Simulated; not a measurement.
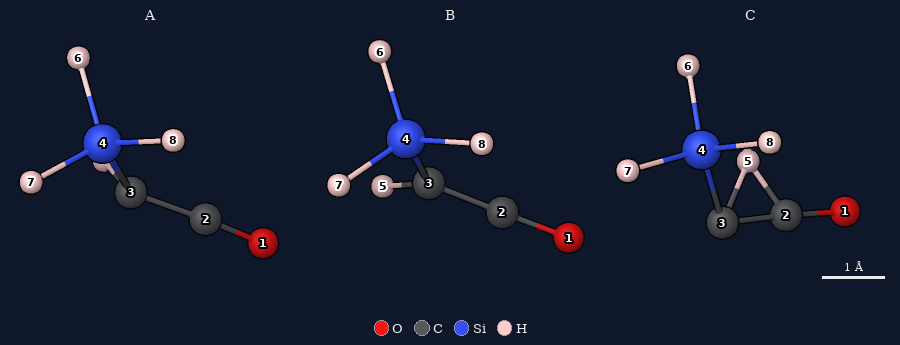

3 geometries from one relaxation of C2H4OSi, in shuffled order. The picture is a ball-and-stick view, seen from a free direction.

The run was meant to prepare an end point of a later path (hydrogen shift) calculation, from a guessed geometry; whether the relaxed structure still is that end point isn't judged here.

Level of theory: RKS PBE-D4/6-31G*. Set-up: no spin polarisation; force threshold 0.02 eV/Å; at most 50 steps.

Question: Put them in the order of the run, from the start to the converged end.

Answer: C, A, B. They are steps 0, 5, 14, at +3.461 eV, +0.327 eV relative to the last. H5 moves most after the best rigid fit: 1.30 Å. Largest moves by element: H 1.30 Å, O 0.83 Å, C 0.80 Å, Si 0.20 Å. Among the contacts that change: C2–H5 1.090 → 2.074 Å, Si4–H5 1.970 → 2.613 Å, C3–H5 1.270 → 1.095 Å, C3–Si4 1.698 → 1.864 Å. Bonds break: C2–H5 (1.09 → 2.07 Å). Among the angles between lasting bonds that change: C2–C3–H5 49.9° → 117.8°, Si4–C3–H5 81.8° → 121.9°, H7–Si4–H8 106.0° → 109.2°. The energy falls by 3.461 eV in 13 accepted moves (14 points after the start). The largest force component goes from 5 to 0.018 eV/Å. The line search rejected the trial step at point 8 of the run, counted from 0.

Time and hardware: the PBE-D4/6-31G* relaxation behind this (8 atoms in its input) took 34 s on one thread of Arm Neoverse V1, with a peak memory of 0.13 GiB. Command: `dft run input.yaml --threads 1 --pin off --max-ram 2048MiB --backend cpu --events-out ev --progress --plain --runs-dir out`. The host was shared with other jobs. The program was a development build.
